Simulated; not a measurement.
# Density of states of glassy 77P₂O₅-23MgO (mol %)

Glassy 77P₂O₅-23MgO (mol %). The cell has 76 atoms. It was melted and quenched with a classical force field, then relaxed with the functional used here. Computed with revPBE (a plane-wave cutoff of 420 eV and the Γ point alone). The curves show what each element contributes.

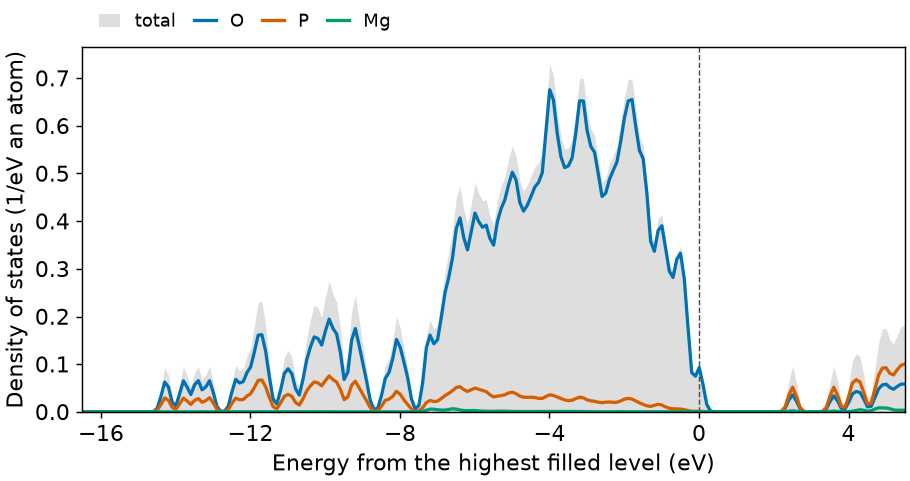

Filled and empty levels are 2.5 eV apart. Only the Γ point was run; other k-points may narrow this a little. The uppermost 1.5 eV of filled states are almost all O p. Above the gap the curves fall short of the total, since atomic orbitals describe the empty states only in part. The lone peak at 2.5 eV is a single level: the Γ point catches only the bottom of that band, and more k-points would fill the empty stretch above it. Gaps from revPBE are as a rule too small. Another cell of the same composition would give somewhat different levels, above all at the edges of the gap, where single levels can stand apart from the rest.

The run (SCF and DOS, revPBE, Mg3P20O53, 76 atoms, k-mesh 1×1×1, cutoff 420 eV) took 19 s on 4 threads of Intel Xeon Platinum 8375C at 2.90GHz (Ice Lake), shared host.
